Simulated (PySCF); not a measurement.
# One shape, several levels: doublet C2H3I+

Aim: a comparison of 5 runs (UHF/STO-3G, U-revPBE/def2-SVP, U-wB97X/def2-SVP, UB2PLYP/def2-SVP, UM06-L/def2-SVP) of doublet C2H3I+. Input form: a Python script.

The calculation is run with PySCF 2.14.0.

1 further run of the same task is left out (set aside as unsound or not needed).

## (1) The molecule

C2H3I+ has 6 atoms, charge +1, and is taken as a doublet. As SMILES of the parent species, `C=CI`. The coordinates come from a PBE0-D4/def2-TZVP relaxation. That shape belongs to the parent species and isn't relaxed for this state.

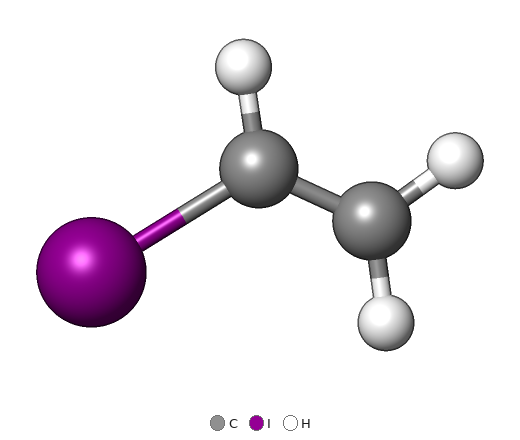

The structure, seen from a chosen angle (carbon grey, iodine purple, hydrogen white).

## (2) The energy at UHF/STO-3G (run 1)

The input, input.py:

```python
from pyscf import gto, scf

mol = gto.Mole()
mol.atom = '''
C     -1.177243     0.129805    -0.864436
C      0.704622     0.285991     0.764281
I      3.485694    -2.459932     1.150163
H     -1.414989    -1.457357    -2.134465
H     -2.561694     1.640604    -0.958734
H      0.963609     1.860870     2.043172
'''
mol.basis = 'sto-3g'
mol.max_memory = 1860
mol.unit = 'bohr'
mol.charge = 1
mol.spin = 1
mol.verbose = 3
mol.build()

mf = scf.UHF(mol)
mf.conv_tol = 1e-10
mf.kernel()
if not mf.converged:
    mf = mf.newton().run(mf.mo_coeff, mf.mo_occ)

e_final = mf.e_tot
print('E = %.10f Eh' % e_final)
```

Launch:

```bash
$ OMP_NUM_THREADS=1 python input.py
```

The program printed:

```text
converged SCF energy = -6926.94978822891  <S^2> = 0.95428606  2S+1 = 2.1947994
E = -6926.9497882289 Eh
```

Run time: 0.7 s. Hardware: 1 thread of Arm Neoverse V2, shared host; peak memory 0.12 GiB.

## (3) The energy at U-revPBE/def2-SVP (core potential) (run 2)

The input, input.py:

```python
from pyscf import gto, dft

mol = gto.M(
    atom='''
C   -0.622970   0.068690  -0.457440
C    0.372870   0.151340   0.404440
I    1.844550  -1.301740   0.608640
H   -0.748780  -0.771200  -1.129510
H   -1.355590   0.868170  -0.507340
H    0.509920   0.984730   1.081200
''',
    ecp={'I': 'def2-svp'},
    charge=1,
    spin=1,
    verbose=4,
    basis='def2-svp',
    max_memory=1860,
)

mf = dft.UKS(mol)
mf.xc = 'revpbe'
mf.grids.level = 5
mf.conv_tol = 1e-10
mf.kernel()
if not mf.converged:
    mf = mf.newton().run(mf.mo_coeff, mf.mo_occ)

e_tot = mf.e_tot
print('E = %.10f Eh' % e_tot)
```

Launch:

```bash
$ OMP_NUM_THREADS=1 python input.py
```

The program printed:

```text
PySCF version 2.14.0

[... 57 lines left out ...]
WARN: HOMO -0.707276225019173 >= LUMO -0.707276225019179
[... 66 lines left out ...]
converged SCF energy = -375.313636528855  <S^2> = 0.7538986  2S+1 = 2.0038948
E = -375.3136365289 Eh
```

It took 22 s on 1 thread of Arm Neoverse V2, shared host; peak memory 0.37 GiB.

Runs 3 to 4 aren't shown in full; the table further down has their settings and results.

## (4) The energy at UM06-L/def2-SVP (core potential) (run 5)

The input, calc.py:

```python
from pyscf import gto, dft

mol = gto.M(
    atom='''
C     -0.622970     0.068690    -0.457440
C      0.372870     0.151340     0.404440
I      1.844550    -1.301740     0.608640
H     -0.748780    -0.771200    -1.129510
H     -1.355590     0.868170    -0.507340
H      0.509920     0.984730     1.081200
''',
    verbose=3,
    max_memory=1860,
    ecp={'I': 'def2-svp'},
    basis='def2-svp',
    charge=1,
    spin=1,
)

myscf = dft.UKS(mol)
myscf.xc = 'm06-l'
myscf.grids.level = 5
myscf.conv_tol = 1e-10
myscf.kernel()
if not myscf.converged:
    myscf = myscf.newton().run(myscf.mo_coeff, myscf.mo_occ)

e_final = myscf.e_tot
print('Final energy', e_final)
```

Launch:

```bash
$ OMP_NUM_THREADS=1 python calc.py
```

The program printed:

```text
WARN: HOMO -0.716736753086389 >= LUMO -0.716736753086387

WARN: HOMO -0.434249084817289 >= LUMO -0.433860468088085

converged SCF energy = -375.446679316812  <S^2> = 0.75479042  2S+1 = 2.0047847
Final energy -375.44667931681226
```

It took 45 s on 1 thread of Arm Neoverse V2, shared host; peak memory 0.43 GiB.

## (5) All runs side by side

```tsv
run	level	core potential	integration grid	energy (Eh)	HOMO energy (eV)	LUMO energy (eV)	⟨S²⟩	wall time
1	UHF/STO-3G	–	–	-6926.949788	-15.58	-6.35	0.954	0.7 s
2	U-revPBE/def2-SVP (core potential)	def2-svp	5	-375.313637	-12.68	-12.17	0.754	22 s
3	U-wB97X/def2-SVP (core potential)	def2-svp	5	-375.304210	-16.33	-9.50	0.768	31 s
4	UB2PLYP/def2-SVP (core potential)	def2-svp	5	-374.913576	-14.96	-10.16	0.773	26 s
5	UM06-L/def2-SVP (core potential)	def2-svp	5	-375.446679	-12.80	-12.16	0.755	45 s
```

## (6) Summary of results

| quantity | value |
| --- | --- |
| run 5: total energy | -375.44668 Eh |
| run 5: HOMO energy (highest over α and β) | -12.80 eV |
| run 5: LUMO energy (lowest over α and β) | -12.16 eV |
| run 5: ⟨S²⟩ | 0.755 |

Totals of different functionals can't be ranked against each other. Some runs of one species differ in core potentials or relativity; totals across that change don't compare. In run 1 the basis is minimal, so the values are rough. In run 1 relativity is left out where basis or elements ask for it. Spin contamination of the reference: run 1 ⟨S²⟩ = 0.95. All runs together took 2.1 min, the longest 45 s.
